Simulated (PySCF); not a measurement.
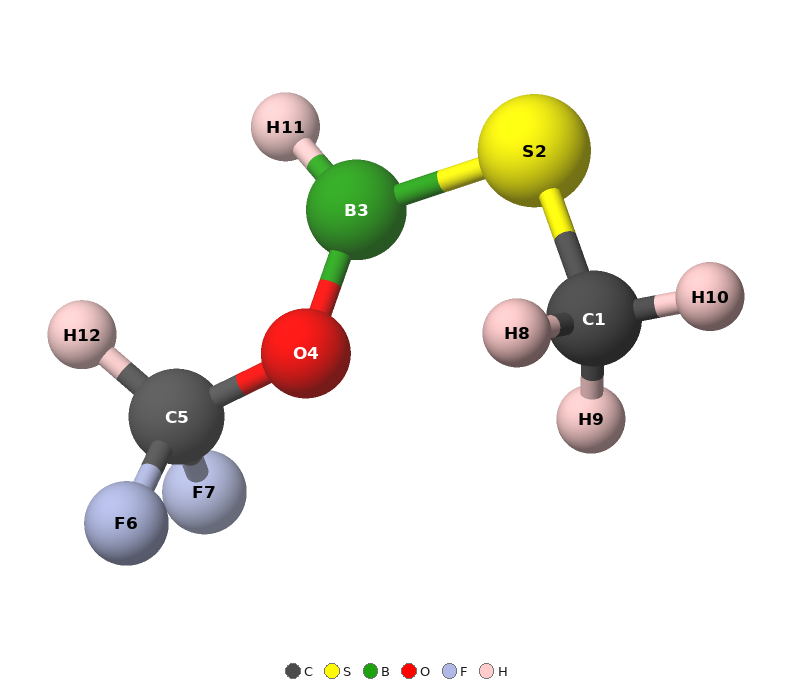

The computed structure is the end point of a GFN2-xTB optimisation. No frequency run is at hand to confirm it as a minimum. Properties computed with B3LYP/pcJ-1 indirect spin-spin coupling, non-relativistic, gas phase (PySCF 2.14.0). Isotopes: 11B, 13C, 19F, 1H, 17O, 33S.

Give the spin–spin coupling constants of these pairs, with the number of bonds between them: S2/B3, B3/O4, C5/F6, C5/F7, C1/B3, B3/C5, O4/F6, O4/F7, F6/F7, F6/H12, F7/H12, B3/H8, B3/H12, B3/H9.

| pair | bonds apart | J (Hz) |
| --- | --- | --- |
| S2, B3 | 1 | −6.0 |
| B3, O4 | 1 | −7.8 |
| C5, F6 | 1 | −312.5 |
| C5, F7 | 1 | −322.0 |
| C1, B3 | 2 | −1.2 |
| B3, C5 | 2 | 4.8 |
| O4, F6 | 2 | −44.0 |
| O4, F7 | 2 | −16.7 |
| F6, F7 | 2 | 136.3 |
| F6, H12 | 2 | 79.6 |
| F7, H12 | 2 | 86.2 |
| B3, H8 | 3 | 1.4 |
| B3, H12 | 3 | 2.1 |
| B3, H9 | 3 | 2.7 |

Density functionals are unreliable for couplings to fluorine, so those rows may be far off.

The geometry is semi-empirical. Around B such bond lengths and angles can be off by a tenth of an ångström or more and by several degrees, and values that hang on the shape move with them.

Time and hardware: the B3LYP/pcJ-1 indirect spin-spin coupling run behind this (12 atoms in its input) took 86 s of wall time on one thread of Arm Neoverse N1, with a peak memory of 0.89 GiB. The host was shared with other jobs.
